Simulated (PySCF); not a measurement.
# CH6BO2P: the cost of one run

The runs use PySCF 2.14.0, with density-fitted response routines of our own; the level of theory stands in each step. All values are computed, except where a source is named. Atoms are numbered from 0 throughout.

### Step 1. Starting geometry

11 atoms, charge 0, multiplicity 1; geometry from: GFN2-xTB. The atoms were then displaced at random by about 0.01 Å, so the start is not that level's minimum.

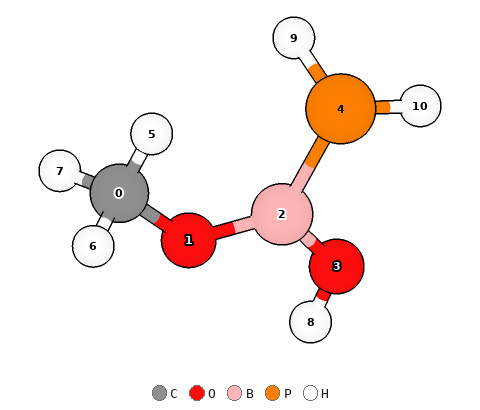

The starting geometry (carbon grey, oxygen red, boron pink, phosphorus orange, hydrogen white), atoms numbered.

### Step 2. Geometry optimisation at PBE0-D3(BJ)/def2-SVP

What the job is given:

```
{"job": {"xc": "PBE0", "basis": "def2-SVP", "d3": "d3bj", "grid": 1, "shake": 0.01, "kind": "geom"}, "charge": 0, "multiplicity": 1}
C      1.700450     0.216080     0.321040
O      0.476760     0.923230     0.045930
B     -0.756240     0.354080    -0.027700
O     -1.774930     1.142400    -0.241280
P     -1.111490    -1.532160     0.244150
H      1.501710    -0.827550     0.440480
H      2.123980     0.642880     1.234320
H      2.386870     0.410430    -0.517870
H     -1.632030     2.084750    -0.299500
H     -0.508160    -1.960670    -0.903740
H     -2.368800    -1.479300    -0.311480
```

Run with:

```console
$ OMP_NUM_THREADS=1 python probes_run.py task.json out
```

This one command runs all jobs of the session in turn.

Q: Estimate the wall time and peak memory of this first job on 1 thread of Arm Neoverse V1, shared host.

About 57 s, with a peak of 0.49 GiB.
